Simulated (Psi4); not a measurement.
## Run report: AlNH3, single-point calculation

The run: single-point calculation of AlNH3, multiplicity 2. Method and program: PBE/def2-TZVPP, UKS (Psi4 1.11).

The geometry comes from this level: PBE0-D4/def2-TZVP.

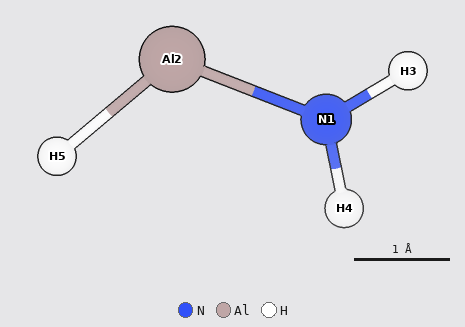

The structure as given in the input (ball-and-stick view, seen at a tilt; atoms are numbered from 1 in the order of the input). Sticks mark near contacts.

## The input (alh3n.in)
```
memory 1.6 GB

molecule {
  0 2
  N     -0.116600    -0.660800     0.175100
  Al     0.836600     0.833900     0.120800
  H      0.148500    -1.505300     0.655500
  H     -1.010300    -0.782800    -0.277400
  H      0.191800     2.041400    -0.715400
  symmetry c1
}

set basis def2-TZVPP
set reference uks
set scf_type df
set guess sap

energy("pbe")
print_variables()
```

Launched with:
```bash
psi4 -n 1 alh3n.in alh3n.out
```

## The program's output
```
Psi4 1.11 release

   => Loading Basis Set <=

    Name: DEF2-TZVPP
    Role: ORBITAL
    Keyword: BASIS

         ---------------------------------------------------------
                                   SCF
                              UKS Reference
                        1 Threads,   1525 MiB Core
         ---------------------------------------------------------

  ==> Geometry <==

    Molecular point group: c1
    Full point group: C1

    Geometry (in Angstrom), charge = 0, multiplicity = 2:

       Center              X                  Y                   Z               Mass
    ------------   -----------------  -----------------  -----------------  -----------------
         N           -0.577077949043    -0.956155784408     0.053045872717    14.003074004430
         AL           0.376122050957     0.538544215592    -0.001254127283    26.981538530000
         H           -0.311977949043    -1.800655784408     0.533445872717     1.007825032230
         H           -1.470777949043    -1.078155784408    -0.399454127283     1.007825032230
         H           -0.268677949043     1.746044215592    -0.837454127283     1.007825032230

  Running in c1 symmetry.

  Rotational constants: A =      5.08033  B =      0.45751  C =      0.41972 [cm^-1]
  Rotational constants: A = 152304.41913  B =  13715.89504  C =  12582.74593 [MHz]
  Nuclear repulsion =   46.235092034097001

  Charge       = 0
  Multiplicity = 2
  Electrons    = 23
  Nalpha       = 12
  Nbeta        = 11

  ==> Algorithm <==

  SCF Algorithm Type is DF.
  DIIS enabled.
  MOM disabled.
  Fractional occupation disabled.
  Guess Type is SAP.
  Energy threshold   = 1.00e-06
  Density threshold  = 1.00e-06
  Integral threshold = 1.00e-12

  ==> Primary Basis <==

  Basis Set: DEF2-TZVPP
    Blend: DEF2-TZVPP
    Number of shells: 43
    Number of basis functions: 115
    Number of Cartesian functions: 129
    Spherical Harmonics?: true
    Max angular momentum: 3

  ==> DFT Potential <==

   => LibXC <=

    Version 7.1.2

   => Composite Functional: PBE <=

    PBE GGA Exchange-Correlation Functional

    Deriv               =              1
    GGA                 =           TRUE
    Meta                =          FALSE

    Exchange Hybrid     =          FALSE
    MP2 Hybrid          =          FALSE

   => Exchange Functionals <=

    1.0000     XC_GGA_X_PBE

   => Correlation Functionals <=

    1.0000     XC_GGA_C_PBE

   => LibXC Density Thresholds  <==

    XC_GGA_C_PBE:  1.00E-12
    XC_GGA_X_PBE:  1.00E-15

   => Molecular Quadrature <=

    Radial Scheme          =       TREUTLER
    Pruning Scheme         =           NONE
    Nuclear Scheme         =       TREUTLER

    Blocking Scheme        =         OCTREE
    BS radius alpha        =              1
    Pruning alpha          =              1
    Radial Points          =             75
    Spherical Points       =            302
    Total Points           =         109383
    Total Blocks           =            875
    Max Points             =            256
    Max Functions          =            115
    Weights Tolerance      =       1.00E-15

   => Loading Basis Set <=

    Name: (DEF2-TZVPP AUX)
    Role: JKFIT
    Keyword: DF_BASIS_SCF

  ==> Integral Setup <==

  DFHelper Memory: AOs need 0.029 GiB; user supplied 0.820 GiB.
  SCF_SUBTYPE=INCORE selected. In-core MEM_DF algorithm will be used.
  Using in-core AOs.

  ==> MemDFJK: Density-Fitted J/K Matrices <==

    J tasked:                   Yes
    K tasked:                    No
    wK tasked:                   No
    Memory [MiB]:               840
    Algorithm:                 Core
    Schwarz Cutoff:           1E-12
    Mask sparsity (%):       0.6957
    Fitting Condition:        1E-10

   => Auxiliary Basis Set <=

  Basis Set: (DEF2-TZVPP AUX)
    Blend: DEF2-UNIVERSAL-JKFIT
    Number of shells: 81
    Number of basis functions: 259
    Number of Cartesian functions: 308
    Spherical Harmonics?: true
    Max angular momentum: 4

  Cached 100.0% of DFT collocation blocks in 0.297 [GiB].

  Minimum eigenvalue in the overlap matrix is 1.0952419778E-03.
  Reciprocal condition number of the overlap matrix is 1.6923434303E-04.
    Using symmetric orthogonalization.

  ==> Pre-Iterations <==

  ==> SAP guess <==

   => Molecular Quadrature <=

    Radial Scheme          =       TREUTLER
    Pruning Scheme         =           NONE
    Nuclear Scheme         =       TREUTLER

    Blocking Scheme        =         OCTREE
    BS radius alpha        =              1
    Pruning alpha          =              1
    Radial Points          =             75
    Spherical Points       =            302
    Total Points           =         109383
    Total Blocks           =            875
    Max Points             =            256
    Max Functions          =            115
    Weights Tolerance      =       1.00E-15

   -------------------------------------------------------
    Irrep   Nso     Nmo     Nalpha   Nbeta   Ndocc  Nsocc
   -------------------------------------------------------
     A        115     115      12      11      11       1
   -------------------------------------------------------
    Total     115     115      12      11      11       1
   -------------------------------------------------------

  ==> Iterations <==

                           Total Energy        Delta E     RMS |[F,P]|

   @DF-UKS iter   1:  -297.86005335574913   -2.97860e+02   1.22180e-02 ADIIS/DIIS
   @DF-UKS iter   2:  -293.34121434425259    4.51884e+00   1.92046e-02 ADIIS/DIIS
   @DF-UKS iter   3:  -298.66926427583167   -5.32805e+00   3.08683e-03 ADIIS/DIIS
   @DF-UKS iter   4:  -298.77530660979352   -1.06042e-01   1.24450e-03 ADIIS/DIIS
   @DF-UKS iter   5:  -298.79199655636864   -1.66899e-02   3.96634e-04 ADIIS/DIIS
   @DF-UKS iter   6:  -298.79311593912405   -1.11938e-03   8.49698e-05 DIIS
   @DF-UKS iter   7:  -298.79316799631169   -5.20572e-05   2.37602e-05 DIIS
   @DF-UKS iter   8:  -298.79317163435064   -3.63804e-06   7.60854e-06 DIIS
   @DF-UKS iter   9:  -298.79317205904840   -4.24698e-07   1.32563e-06 DIIS
   @DF-UKS iter  10:  -298.79317207899061   -1.99422e-08   4.99287e-07 DIIS
  Energy and wave function converged.

  ==> Post-Iterations <==

   Electrons on quadrature grid:
      Nalpha   =   11.9999977444 ; deviation = -2.256e-06
      Nbeta    =   10.9999983940 ; deviation = -1.606e-06
      Ntotal   =   22.9999961384 ; deviation = -3.862e-06

   @Spin Contamination Metric:   2.660454189E-03
   @S^2 Expected:                7.500000000E-01
   @S^2 Observed:                7.526604542E-01
   @S   Expected:                5.000000000E-01
   @S   Observed:                5.000000000E-01

    Orbital Energies [Eh]
    ---------------------

    Alpha Occupied:

       1A    -55.362393     2A    -13.959107     3A     -3.922385
       4A     -2.528073     5A     -2.524786     6A     -2.520678
       7A     -0.753457     8A     -0.432043     9A     -0.389506
      10A     -0.294720    11A     -0.228650    12A     -0.164738

    Alpha Virtual:

      13A     -0.064128    14A     -0.010853    15A      0.044029
      16A      0.065625    17A      0.072451    18A      0.117164
      19A      0.120920    20A      0.136464    21A      0.171722
      22A      0.179338    23A      0.188184    24A      0.198766
      25A      0.243465    26A      0.328243    27A      0.371735
      28A      0.374835    29A      0.403073    30A      0.420484
      31A      0.448509    32A      0.507986    33A      0.528905
      34A      0.540302    35A      0.633578    36A      0.648113
      37A      0.651963    38A      0.661850    39A      0.685830
      40A      0.721663    41A      0.737657    42A      0.764978
      43A      0.777342    44A      0.811255    45A      0.878263
      46A      0.975842    47A      0.993058    48A      1.021369
      49A      1.071580    50A      1.078385    51A      1.101915
      52A      1.214342    53A      1.248565    54A      1.368582
      55A      1.414119    56A      1.468732    57A      1.497530
      58A      1.561262    59A      1.575956    60A      1.812326
      61A      1.870498    62A      2.004492    63A      2.100429
      64A      2.140278    65A      2.394557    66A      2.486674
      67A      2.570108    68A      2.826695    69A      2.875226
      70A      2.938528    71A      2.985589    72A      3.064897
      73A      3.068501    74A      3.121051    75A      3.147571
      76A      3.199838    77A      3.210001    78A      3.220108
      79A      3.230468    80A      3.299891    81A      3.388373
      82A      3.437807    83A      3.447643    84A      3.527582
      85A      3.593934    86A      3.696265    87A      3.758363
      88A      3.790422    89A      3.816338    90A      3.833048
      91A      3.867366    92A      3.954657    93A      3.992906
      94A      4.140481    95A      4.164540    96A      4.305702
      97A      4.373489    98A      4.386125    99A      4.461355
     100A      4.595495   101A      4.676797   102A      4.848423
     103A      5.303801   104A      5.395361   105A      5.450425
     106A      5.555483   107A      5.609224   108A      5.953852
     109A      6.334789   110A      6.380951   111A      7.873646
     112A      9.001196   113A      9.173543   114A      9.445450
     115A     32.151967

    Beta Occupied:

       1A    -55.360344     2A    -13.958536     3A     -3.919246
       4A     -2.525343     5A     -2.519057     6A     -2.518465
       7A     -0.752486     8A     -0.430554     9A     -0.381708
      10A     -0.282344    11A     -0.227825

    Beta Virtual:

      12A     -0.103713    13A     -0.040497    14A     -0.000717
      15A      0.066351    16A      0.075119    17A      0.079398
      18A      0.131605    19A      0.148692    20A      0.166247
      21A      0.197653    22A      0.199021    23A      0.213600
      24A      0.214722    25A      0.259127    26A      0.339748
      27A      0.376593    28A      0.385045    29A      0.412079
      30A      0.428996    31A      0.459717    32A      0.522728
      33A      0.536124    34A      0.551313    35A      0.648889
      36A      0.672820    37A      0.678123    38A      0.692978
      39A      0.721360    40A      0.755921    41A      0.759942
      42A      0.781845    43A      0.806633    44A      0.837059
      45A      0.890442    46A      0.987843    47A      0.998403
      48A      1.044571    49A      1.085191    50A      1.096160
      51A      1.120311    52A      1.220427    53A      1.259110
      54A      1.383799    55A      1.418553    56A      1.472738
      57A      1.500945    58A      1.568680    59A      1.582379
      60A      1.823369    61A      1.895291    62A      2.010654
      63A      2.101263    64A      2.149568    65A      2.400872
      66A      2.491124    67A      2.589219    68A      2.829756
      69A      2.876731    70A      2.940682    71A      2.997237
      72A      3.071397    73A      3.079660    74A      3.131885
      75A      3.156377    76A      3.203812    77A      3.219088
      78A      3.233348    79A      3.238506    80A      3.313526
      81A      3.400568    82A      3.448010    83A      3.453752
      84A      3.542463    85A      3.596756    86A      3.703818
      87A      3.772350    88A      3.792634    89A      3.821558
      90A      3.840155    91A      3.883669    92A      3.976645
      93A      3.999701    94A      4.142247    95A      4.167076
      96A      4.318368    97A      4.380997    98A      4.393586
      99A      4.462865   100A      4.596877   101A      4.678006
     102A      4.851213   103A      5.305619   104A      5.396150
     105A      5.451786   106A      5.557988   107A      5.609511
     108A      5.957392   109A      6.336043   110A      6.383194
     111A      7.880887   112A      9.004837   113A      9.183077
     114A      9.448278   115A     32.152819

    Final Occupation by Irrep:
              A
    DOCC [    11 ]
    SOCC [     1 ]
    NA   [    12 ]
    NB   [    11 ]

  @DF-UKS Final Energy:  -298.79317207899061

   => Energetics <=

    Nuclear Repulsion Energy =             46.2350920340970006
    One-Electron Energy =                -505.2831258396018939
    Two-Electron Energy =                 186.7221078588973455
    DFT Exchange-Correlation Energy =     -26.4672461323830852
    Empirical Dispersion Energy =           0.0000000000000000
    VV10 Nonlocal Energy =                  0.0000000000000000
    Total Energy =                       -298.7931720789906080

  UHF NO Occupations:
  HONO-2 :   10  A 1.9994395
  HONO-1 :   11  A 1.9993036
  HONO-0 :   12  A 1.0000000
  LUNO+0 :   13  A 0.0006964
  LUNO+1 :   14  A 0.0005605
  LUNO+2 :   15  A 0.0000664
  LUNO+3 :   16  A 0.0000040

Computation Completed

Properties will be evaluated at   0.000000,   0.000000,   0.000000 [a0]

Properties computed using the SCF density matrix

 Multipole Moments:

 ------------------------------------------------------------------------------------
     Multipole            Electronic (a.u.)      Nuclear  (a.u.)        Total (a.u.)
 ------------------------------------------------------------------------------------

 L = 1.  Multiply by 2.5417464519 to convert [e a0] to [Debye]
 Dipole X            :          2.1001736           -2.2703034           -0.1701298
 Dipole Y            :          1.1004389           -1.5586141           -0.4581752
 Dipole Z            :          0.7433181           -0.6584655            0.0848526
 Magnitude           :                                                    0.4960530

 ------------------------------------------------------------------------------------

	total time  =          4 seconds =       0.07 minutes

  Variable Map:
  ----------------------------------------------------------------------------
  "CURRENT ENERGY"              =>    -298.793172078991
  "CURRENT REFERENCE ENERGY"    =>    -298.793172078991
  "DD SOLVATION ENERGY"         =>       0.000000000000
  "DFT FUNCTIONAL TOTAL ENERGY" =>    -298.793172078991
  "DFT TOTAL ENERGY"            =>    -298.793172078991
  "DFT VV10 ENERGY"             =>       0.000000000000
  "DFT XC ENERGY"               =>     -26.467246132383
  "GRID ELECTRONS ALPHA"        =>      11.999997744418
  "GRID ELECTRONS BETA"         =>      10.999998394004
  "GRID ELECTRONS TOTAL"        =>      22.999996138422
  "NUCLEAR REPULSION ENERGY"    =>      46.235092034097
  "ONE-ELECTRON ENERGY"         =>    -505.283125839602
  "PCM POLARIZATION ENERGY"     =>       0.000000000000
  "PE ENERGY"                   =>       0.000000000000
  "SCF ITERATION ENERGY"        =>    -298.793172078991
  "SCF ITERATIONS"              =>      10.000000000000
  "SCF TOTAL ENERGY"            =>    -298.793172078991
  "TWO-ELECTRON ENERGY"         =>     186.722107858897
  "XC GRID RADIAL POINTS"       =>      75.000000000000
  "XC GRID SPHERICAL POINTS"    =>     302.000000000000
  "XC GRID TOTAL POINTS"        =>  109383.000000000000

  Array Variable Map:
  ----------------------------------------------------------------------------
  "CURRENT DIPOLE"              =>      -0.170129786211 ... 0.084852597160 1 by 3
  "SCF DIPOLE"                  =>      -0.170129786211 ... 0.084852597160 1 by 3
  "SCF TOTAL ENERGIES"          =>    -297.860053355749 ... -298.793172078991 1 by 10

    Psi4 run time: 0:00:04.69
```

## Key numbers

```tsv
quantity	value
outcome	converged
total energy	−298.793172 hartree
basis functions	115
⟨S²⟩	0.753
dipole moment	1.26 D
hardware	1 thread of Intel Xeon (Granite Rapids), 64 GiB of memory available, shared host
wall time	5.7 s
peak memory	0.54 GiB
```
